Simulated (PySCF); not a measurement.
C$_{5}$H$_{8}$NP (SMILES C/C=C/PCC#N)

Input

```
{"job": {"kind": "nmr", "xc": "PBE0", "basis": "pcSseg-1"}, "charge": 0, "multiplicity": 1}
C      2.414658     0.820454    -0.083088
C      1.018950     0.226816    -0.384263
C      0.599451    -1.032953    -0.248038
P     -1.045111    -1.622317    -0.914140
C     -2.180826    -0.179876    -0.061728
C     -2.212999     1.100803    -0.711906
N     -2.413643     2.078411    -1.235328
H      3.054379    -0.012886     0.434958
H      2.805002     1.167922    -1.058759
H      2.462156     1.688249     0.649797
H      0.425776     1.134754    -0.621100
H      1.274320    -1.867004     0.151145
H     -1.378253    -2.582904     0.135806
H     -1.811545    -0.092411     0.919333
H     -3.204527    -0.629421    -0.127543
```

Launched as:

```sh
OMP_NUM_THREADS=1 python probes_run.py task.json out
```

Geometry: GFN2-xTB, normal-mode sample at 300 K.

The calculation used PBE0/pcSseg-1, SCF density, gas phase, non-relativistic in PySCF.

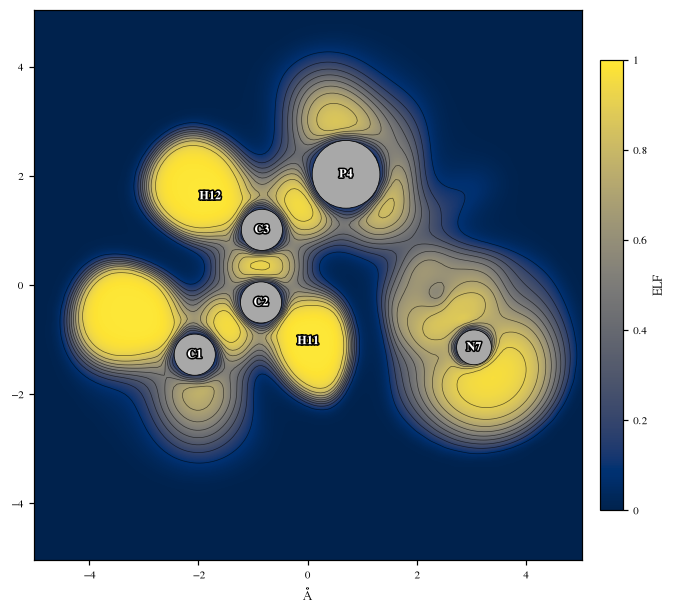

Figure 1. ELF on the plane of atoms C1, C2 and H11. Grey discs cover the atomic cores.

### What do the fields say about this system?

- The section cuts through C, P, N and H sites.
- C–C (1.33 Å): the ELF peaks at about 0.90 between the atoms: a multiple bond.
- C–P (1.87 Å): the ELF peaks at about 0.95 between the atoms; a covalent bond.
- C–C (1.55 Å): the ELF peaks at about 0.95 between the atoms, as expected for a covalent bond.
- The ELF also peaks beside N7, away from the bonds: lone-pair regions.

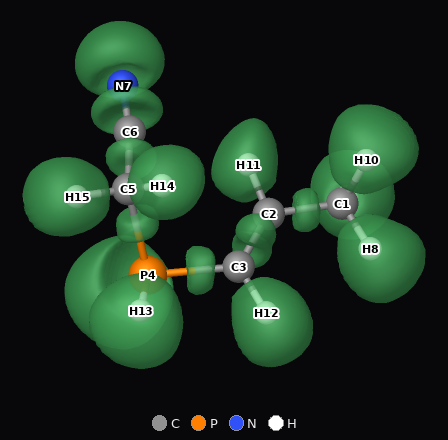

Figure 2. Isosurface of the ELF at 0.8 (green), seen at a tilt. Core shells and regions of very low density are left out.

### What do the ELF domains correspond to?

The surface consists of three regions between bonded C–C atoms (shared pairs), one region between bonded C–N atoms (shared pairs), two regions between bonded C–P atoms (shared pairs), eight regions around hydrogen nuclei, one lobe on N, pointing away from the bonds (lone pairs) and one lobe on P, pointing away from the bonds (lone pairs).


C–N (1.13 Å): the ELF peaks at about 0.85 between the atoms (a short, multiple covalent bond).

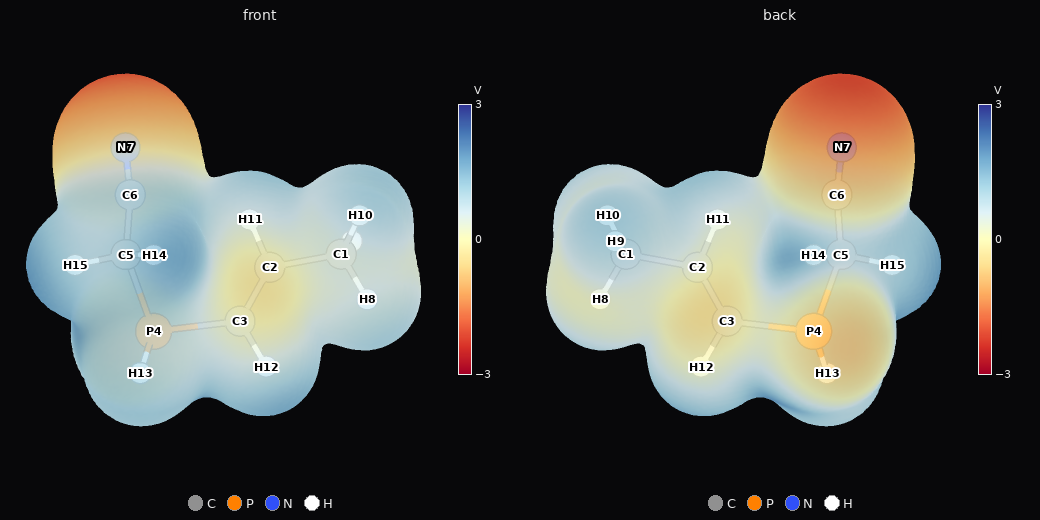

Figure 3. The electrostatic potential painted on the density surface at 0.004 e/bohr³, seen from the front and from behind; red is negative and blue positive.

### Where is the surface potential most negative and most positive?

The most negative region (about −2.1 V, or −48 kcal/mol for a unit charge) lies over N7, the most positive (about +1.9 V, or +44 kcal/mol for a unit charge) over P4 and H15. N7 is a likely acceptor of a hydrogen bond.

The PBE0/pcSseg-1 NMR shielding run behind this (15 atoms in its input) took 22 s on one thread of Arm Neoverse V2, with a peak memory of 0.85 GiB. The host was shared, so the time is rough.
